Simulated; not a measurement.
# Structure of Y

Y, hexagonal, space group P6₃/mmc (No. 194); a = 3.542 Å and c = 5.507 Å. Cell and atoms were relaxed with LDA.

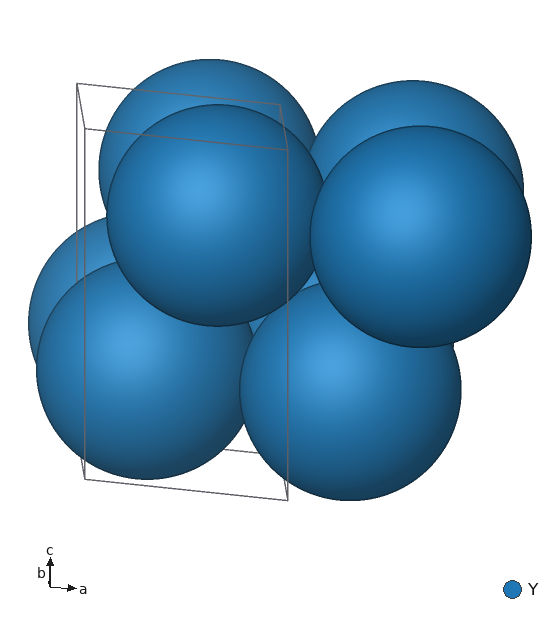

Balls are drawn so that nearest neighbours touch.

Around each Y lie twelve Y, at the corners of an anticuboctahedron, 3.43–3.54 Å away.

The conventional cell holds 2 formula units in 59.8 Å³, which makes a density of 4.93 g/cm³.

The run (cell relaxation, LDA, Y, 2 atoms, k-mesh 15×15×8, cutoff 420 eV) took 3.3 s on 8 threads of Intel Xeon at 2.70GHz, shared host.
